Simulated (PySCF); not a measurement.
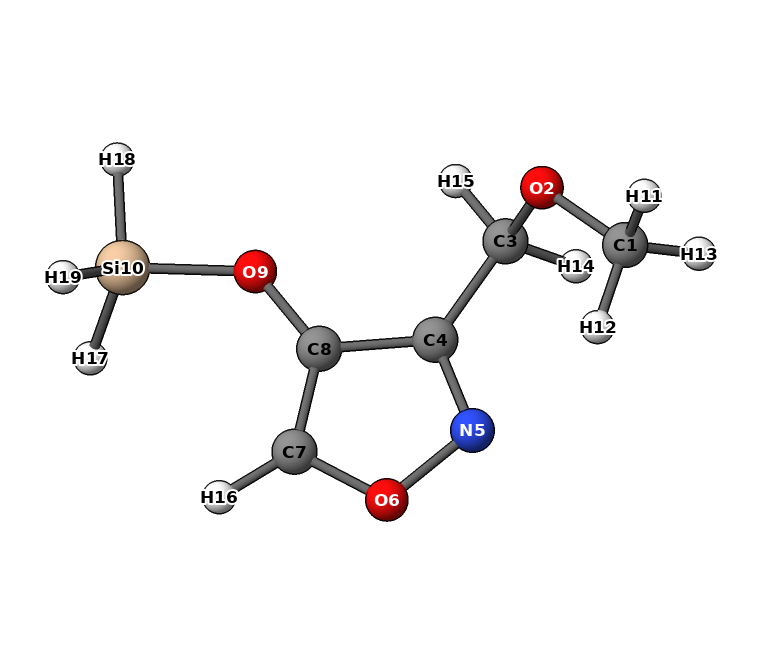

The questions are on isotropic NMR shieldings of the H atoms. The geometry was computed by an optimisation with GFN2-xTB. No frequency run is at hand to confirm it as a minimum. Properties computed with GIAO PBE0/pcSseg-1 NMR shielding, non-relativistic, gas phase (PySCF 2.14.0).

Q: Which H atom is the most shielded (lowest chemical shift)?

A: H13 (28.58 ppm).

Q: Which H atom is the least shielded (highest chemical shift)?

A: H16 (23.44 ppm).

Q: How wide is the range of H shifts?

A: 5.14 ppm.

List the isotropic NMR shieldings of the H atoms.

| atom | σ (ppm) |
| --- | --- |
| H11 | 28.06 |
| H12 | 27.16 |
| H13 | 28.58 |
| H14 | 27.47 |
| H15 | 26.50 |
| H16 | 23.44 |
| H17 | 26.59 |
| H18 | 26.58 |
| H19 | 26.58 |

The geometry is semi-empirical. Around Si such bond lengths and angles can be off by a tenth of an ångström or more and by several degrees, and values that hang on the shape move with them.

Timing: the PBE0/pcSseg-1 NMR shielding run behind this (19 atoms in its input) took 1.7 min (wall time) on one thread of Arm Neoverse N1, with a peak memory of 1.1 GiB. The host was shared, so the time is rough.
